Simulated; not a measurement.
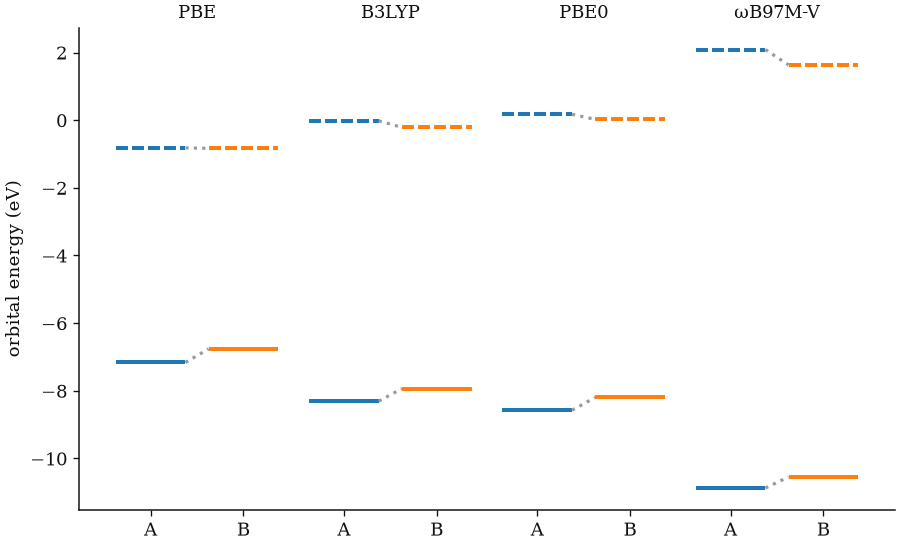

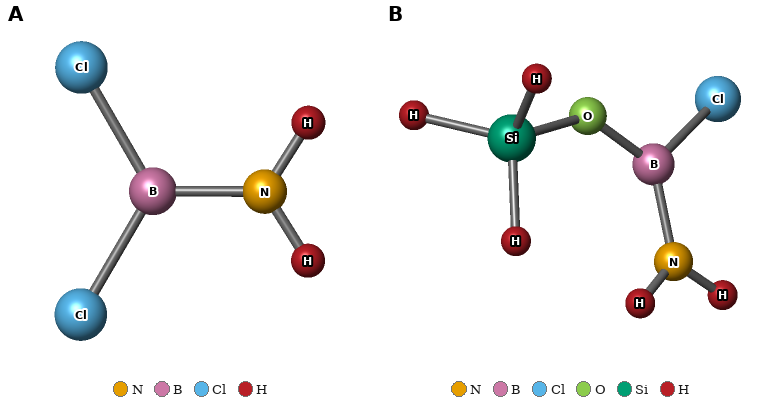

One change: A, BNH₂Cl₂ (SMILES NB(Cl)Cl), becomes B, BSiNH₅OCl (SMILES NB(Cl)O[SiH3]). Cl on B is replaced by SiH₃O (bound through O). HOMO (solid) and LUMO (dashed) computed in def2-TZVPP at PBE0-D4/def2-TZVP geometries, both minima by their frequencies, gas phase. Empty levels above zero depend strongly on the basis.

What does the change do to HOMO and LUMO?

Answer. PBE: the HOMO rises by 0.40 eV, the LUMO hardly moves, and the separation goes from 6.34 to 5.93 eV. B3LYP: the HOMO rises by 0.37 eV, the LUMO falls by 0.19 eV, and the separation goes from 8.29 to 7.72 eV. PBE0: the HOMO rises by 0.38 eV, the LUMO falls by 0.15 eV, and the separation goes from 8.75 to 8.22 eV. ωB97M-V: the HOMO rises by 0.33 eV, the LUMO falls by 0.46 eV, and the separation goes from 12.96 to 12.18 eV.

Do the functionals agree on the effect?

Answer. They agree on the direction for both levels; the HOMO shift lies between 0.33 and 0.40 eV and the LUMO shift between −0.46 and −0.01 eV, while the separations themselves differ by up to 6.6 eV between functionals.

Caveats: one conformer of each flexible molecule.
